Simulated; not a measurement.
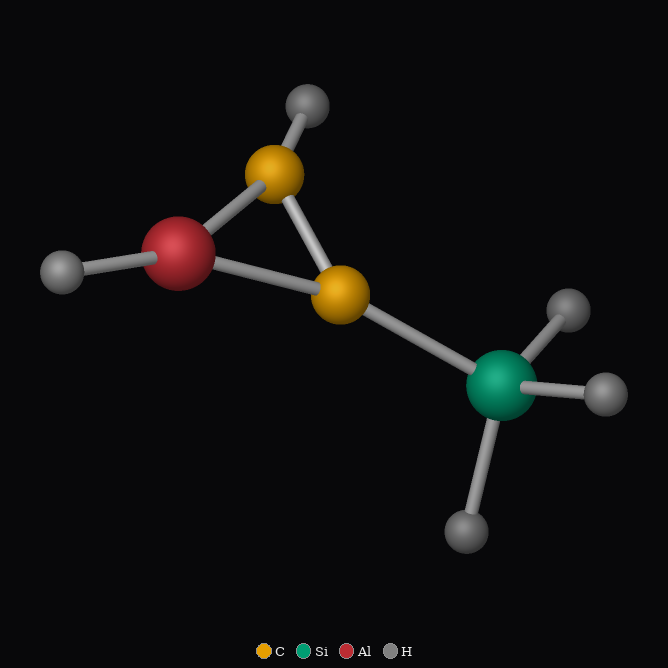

A ball-and-stick model of a molecule.

The geometry was computed by an optimisation with PBE0-D4/def2-TZVP. No frequency run is at hand to confirm it as a minimum.

**Which formula does it have?**

C2H5AlSi, 9 atoms: 2 carbon, 5 hydrogen, 1 aluminium and 1 silicon.

**Which point group does it belong to?**

Cs.

**Count the bonded pairs by element.**

3 Si–H, 2 C–Al, 1 C–C, 1 C–H, 1 C–Si, 1 Al–H. Sticks follow a distance rule.

**How many sets of symmetry-equivalent atoms are there?**

8: 1 C, 1 C, 1 Si, 1 Al, 1 H, 2 H, 1 H, 1 H.

More results for the same structure follow; atom numbers are the same in all pictures, views and colours differ.

### Electronic properties

No frequency run is at hand to confirm it as a minimum. Properties computed with RKS PBE0-D4/def2-TZVPP.

What does the calculation give?

- HOMO energy (Kohn–Sham orbital): −6.30 eV
- LUMO energy (Kohn–Sham orbital): −0.99 eV
- HOMO–LUMO gap: 5.31 eV
- dispersion correction: −16.0 kJ/mol

### Dipole moment

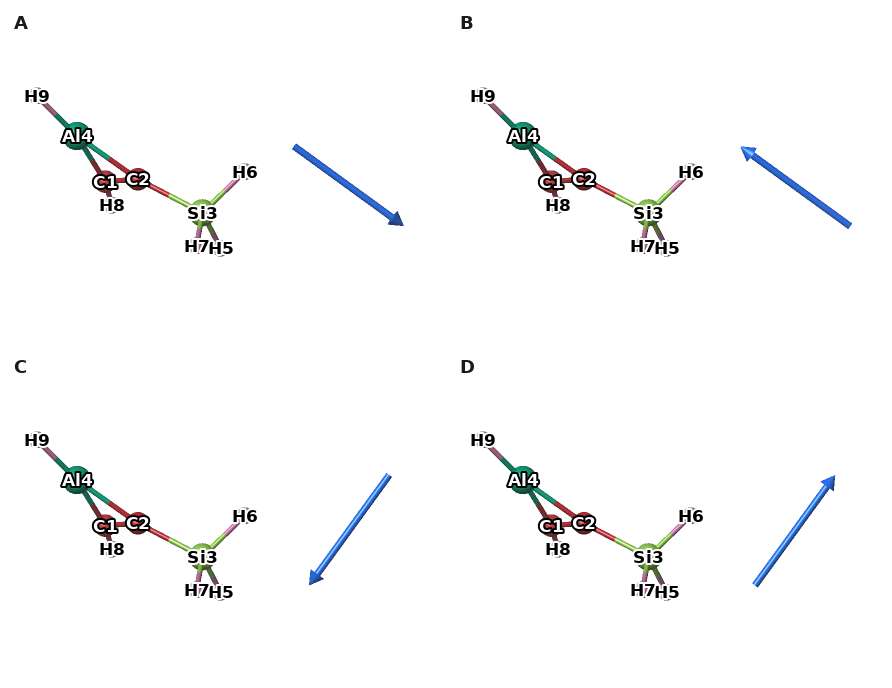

The same molecule four times, each with an arrow. No frequency run is at hand to confirm it as a minimum. Level of theory: RKS PBE0-D4/def2-TZVP.

**Which arrow points along the dipole moment, from the negative to the positive end?**

B. The dipole moment is 1.59 D; it points from the side of H5 to the side of H9 (the outermost atoms at the two ends).

### Charges

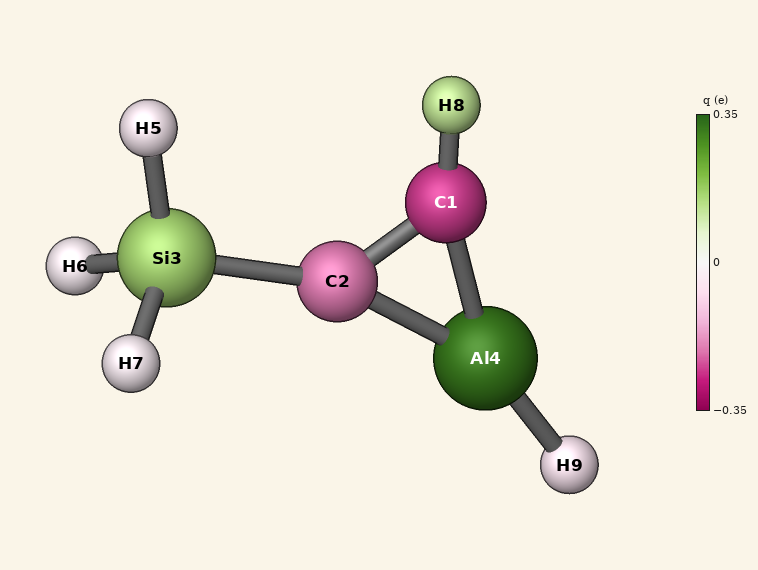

Atoms are coloured by their Mulliken charges. No frequency run is at hand to confirm it as a minimum. Level of theory: RKS PBE0-D4/def2-TZVP.

**Which atom carries the highest charge (most positive or least negative)?**

Al4 (0.32 e).

**And the lowest?**

C1 (−0.25 e).

List the Mulliken charges.

| atom | value (e) |
| --- | --- |
| C1 | −0.25 |
| C2 | −0.20 |
| Si3 | 0.16 |
| Al4 | 0.32 |
| H5 | −0.04 |
| H6 | −0.03 |
| H7 | −0.03 |
| H8 | 0.13 |
| H9 | −0.05 |

Mulliken values depend strongly on the basis set and can even reverse the polarity of a bond.

Wall times with 9 atoms in the input: PBE0-D4/def2-TZVPP, 4.1 s; PBE0-D4/def2-TZVP, 35 s. They ran on 2 threads of Arm Neoverse V1. Launch command: `dft run in.yaml --threads 2 --pin off --events-out ev --progress --plain --max-ram 4352MiB`. Each time covers all that its run computed. The hosts were shared, and the program was a development build.
